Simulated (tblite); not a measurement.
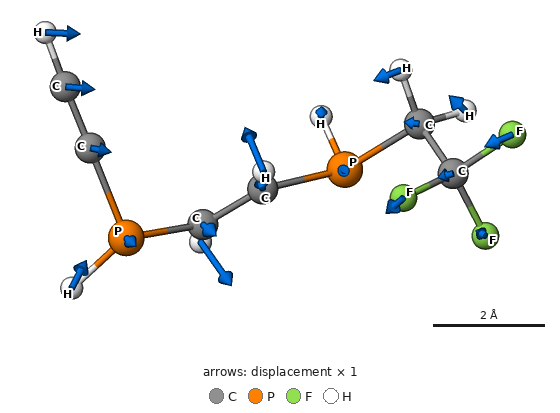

A relaxation of C₆H₇F₃P₂. The starting structure is drawn; blue arrows show the displacements, at their true length. The two geometries are superimposed by the best rigid fit.

Style: ball-and-stick. Shown at a tilt.

The calculation used tblite, GFN2-xTB geometry optimisation, gas phase. 

**What did the optimiser do to the structure, and how much energy did it gain?**

The energy falls by 36.8 kcal/mol in 121 geometry steps. The atom that moves furthest after the best rigid fit is an H atom (1.28 Å). Largest moves by element: H 1.28 Å, F 0.60 Å, C 0.56 Å, P 0.33 Å. Some distances before and after: C–F 1.406 → 1.345 Å, H–P 1.456 → 1.404 Å, C–F 1.386 → 1.340 Å, C–P 1.845 → 1.882 Å. Among the angles between lasting bonds that change: C–P–H 113.8° → 95.1°, C–P–H 112.1° → 94.3°, C–P–C 112.5° → 97.5°. Among other motions, groups turn about C–P by about 50°.

The GFN2-xTB geometry optimisation behind this (18 atoms in its input) needed 2 s of wall time on one thread of Arm Neoverse N1, with a peak memory of 0.18 GiB. The host was shared with other jobs.
